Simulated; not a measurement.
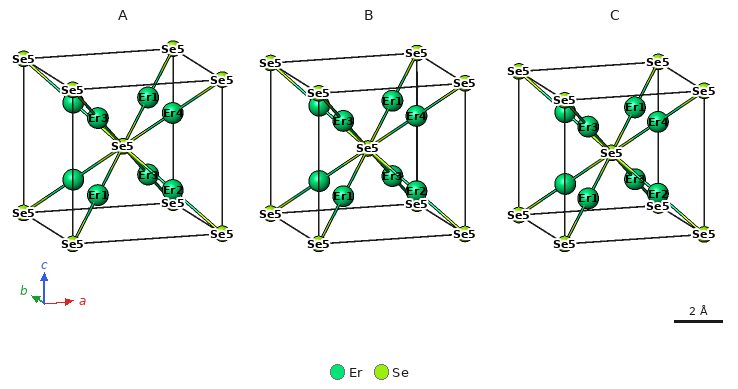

3 geometries from one relaxation of solid Er₄Se (a generated structure, set up in Im-3m) (coarse preliminary run), in shuffled order. Style: ball-and-stick. Shown: the conventional cell (2 times the calculation's cell), slightly off an axis. Lengths and directions refer to the drawn axes.

Computed with DFT PBE, scalar-relativistic, plane waves, PAW; 4f electrons in the core of a trivalent norm-conserving potential. Set-up: plane-wave cutoff 770 eV; k-point mesh 4 × 4 × 4; occupations gaussian; smearing width 0.1 eV; no spin polarisation; cell and atoms relaxed; force threshold 0.04 eV/Å; at most 70 steps.

Q: Put them in the order of the run, from the start to the converged end.

A: C, B, A. They are steps 0, 1, 4, at +235 meV per atom, +25.9 meV per atom relative to the last. No atom moves by more than 0.005 Å relative to the cell. Cell: a = b = c 6.233 → 6.688 Å (+7.3 %). Volume +23.5 %. Near-neighbour distances that change, for instance: Er1–Er2 3.117 → 3.344 Å, Er1–Se5 2.699 → 2.896 Å. The space group stays Im-3m (No. 229). Over 3 accepted moves (4 points after the start) the energy falls by 235 meV per atom. All forces vanish by symmetry, so only the cell relaxes. The pressure goes from 15.21 to 0.29 GPa. The SCF was repeated once at an unchanged geometry on a basis and grid sized afresh for the cell, which shifted the energy by 2.7 meV per atom at most. Cost: 60 s on 1 thread of Intel(R) Xeon(R) Processor @ 2.50GHz (Skylake/Cascade Lake), on a shared host, peak memory 0.53 GiB.
